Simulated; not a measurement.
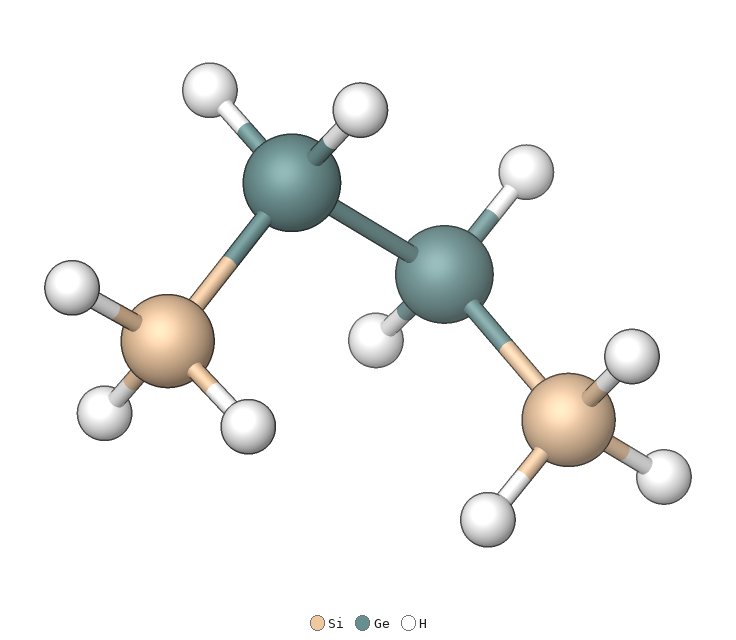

The structure as it stands in the input.

The calculation was set up as follows.

```yaml
crystal:
  periodic: [false, false, false]
  atoms:
    - {symbol: Si, position_ang: [-1.773019, 1.604297, -0.497069]}
    - {symbol: Ge, position_ang: [-0.379040, 0.931483, 1.308165]}
    - {symbol: Ge, position_ang: [1.564442, -0.249577, 0.460527]}
    - {symbol: Si, position_ang: [0.877749, -2.119271, -0.838501]}
    - {symbol: H, position_ang: [-2.222309, 0.402318, -1.248972]}
    - {symbol: H, position_ang: [-2.968546, 2.343478, -0.011844]}
    - {symbol: H, position_ang: [-1.005093, 2.482468, -1.419277]}
    - {symbol: H, position_ang: [-1.159719, -0.007205, 2.248024]}
    - {symbol: H, position_ang: [0.064592, 2.156452, 2.129819]}
    - {symbol: H, position_ang: [2.391219, 0.715570, -0.410619]}
    - {symbol: H, position_ang: [2.455712, -0.707167, 1.630466]}
    - {symbol: H, position_ang: [0.047928, -3.028773, -0.004457]}
    - {symbol: H, position_ang: [2.047164, -2.876004, -1.359083]}
    - {symbol: H, position_ang: [0.058910, -1.648068, -1.987171]}
basis:
  gaussian: {orbitals: "6-31G*"}
hamiltonian: {xc: {name: r2SCAN}, dispersion: d3bj}
md: {timestep: 1 fs, n_steps: 30, ensemble: nve, temperature: 300, initial_velocities: maxwell_boltzmann, seed: 982}
```

Command:

```sh
dft run in.yaml --threads 4 --pin off --events-out ev --progress --plain --max-ram 11315MiB
```

Output (its end):

```
mean field -128936.01930124 eV, -4738.3113133477 hartree, gradient 7.0e-5 eV, S^2 0.000000; 1 other end points of the search recorded, 0 dependent functions left out
the calculation of the forces begins
reference -128936.01931780 eV, -4738.3113139562 hartree; 51, 51 occupied and 77, 77 virtual orbitals, 1586 factors
md step    30: t =    30.00 fs  T =   191.8 K  F+E_penalty+E_count = -128936.13104711 eV  E_kin = 0.297468 eV  conserved = -128935.83357950 eV  (26 SCF iters)
Total energy: -128936.13106367 eV, -4738.3154205414 hartree
Atom 0 at    -1.787043     1.582642    -0.548338 Å, force     0.089454     0.267727     0.689181 eV/Å
Atom 1 at    -0.359478     0.928088     1.327329 Å, force    -0.331433     0.477306    -0.458164 eV/Å
Atom 2 at     1.554416    -0.271215     0.458378 Å, force     0.544223     0.403727     0.787250 eV/Å
Atom 3 at     0.871199    -2.046142    -0.821098 Å, force     0.194152    -0.652493    -0.200961 eV/Å
Atom 4 at    -2.297090     0.358921    -1.198744 Å, force     0.133480    -0.189969    -0.329255 eV/Å
Atom 5 at    -3.019647     2.316411    -0.143327 Å, force     0.016076     0.003894     0.242621 eV/Å
Atom 6 at    -1.094199     2.537989    -1.456434 Å, force     0.133506    -0.244036    -0.181218 eV/Å
Atom 7 at    -1.229072     0.035190     2.232969 Å, force     0.080436    -0.027985     0.108484 eV/Å
Atom 8 at     0.102208     2.185521     2.117520 Å, force    -0.115759    -0.181771    -0.041234 eV/Å
Atom 9 at     2.305693     0.611166    -0.534105 Å, force     0.142955     0.374706    -0.125177 eV/Å
Atom 10 at     2.603950    -0.644719     1.557180 Å, force    -0.307988     0.050668    -0.174626 eV/Å
Atom 11 at     0.033989    -2.952085    -0.004345 Å, force    -0.230170    -0.177370    -0.087478 eV/Å
Atom 12 at     2.054293    -2.804065    -1.334089 Å, force    -0.131438     0.009515    -0.033836 eV/Å
Atom 13 at     0.135861    -1.441751    -1.952160 Å, force    -0.217495    -0.113919    -0.195587 eV/Å
Dipole moment:     0.018954    -0.052826     0.010850 e Å
```

The calculation finished and met its thresholds.

Timing: the run behind this (14 atoms in its input) needed 95 s (wall time) on 4 threads of Arm Neoverse V2. The host was shared with other jobs. The program was a development build.
